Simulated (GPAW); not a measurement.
# Band structures of TiS₂ and ZrS₂

TiS₂ and ZrS₂ in single layers of one structure, both calculated in GPAW with the LDA functional. They differ in one element alone, Ti and Zr, which stand in one column of the periodic table. Each panel has its zero at its own valence-band top.

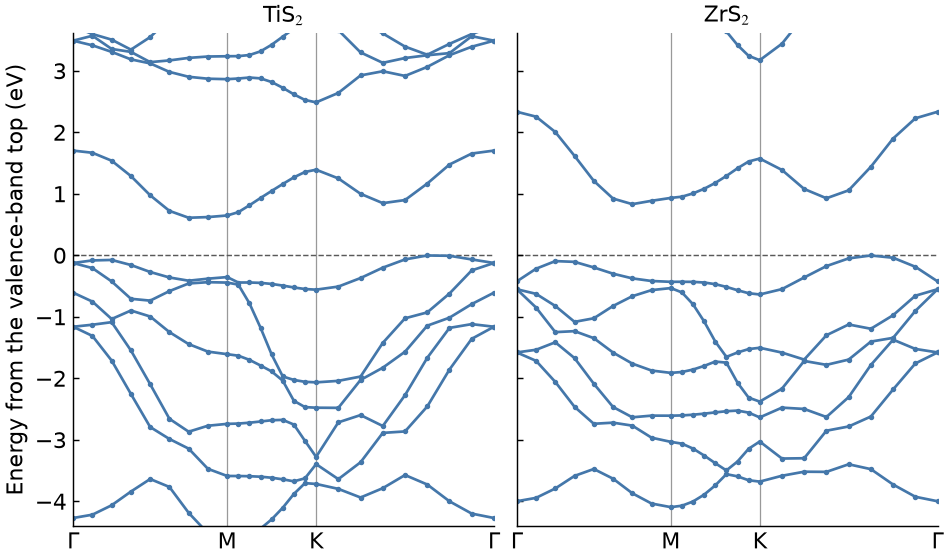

| compound | a (Å) | gap on the path (eV) | kind | valence top | conduction bottom |
| --- | --- | --- | --- | --- | --- |
| TiS₂ | 3.25 | 0.61 | indirect | between Γ and K (about 38 % of the way from Γ) | between M and Γ (about 25 % of the way from M) |
| ZrS₂ | 3.49 | 0.83 | indirect | between Γ and K (about 38 % of the way from Γ) | between M and Γ (about 25 % of the way from M) |

From TiS₂ to ZrS₂ the gap rises, from 0.61 to 0.83 eV. Both gaps are indirect on this path.

Wall times in the study that this comes from, which may hold more runs than are used here (GPAW, LDA, 3 atoms, cutoff 450 eV), on shared hosts:

| run | formula | k-mesh | hardware | wall time |
| --- | --- | --- | --- | --- |
| SCF | TiS2 | 12×12×1 | 4 MPI ranks of Arm Neoverse V1 | 7.4 s |
| bands | TiS2 | – | 4 MPI ranks of Arm Neoverse V1 | 7.5 s |
| SCF | ZrS2 | 12×12×1 | 8 MPI ranks of Arm Neoverse V1 | 7.8 s |
| bands | ZrS2 | – | 8 MPI ranks of Arm Neoverse V1 | 9.3 s |

Each time is that of one step. Some steps read the files of earlier runs, which need not all be listed here.
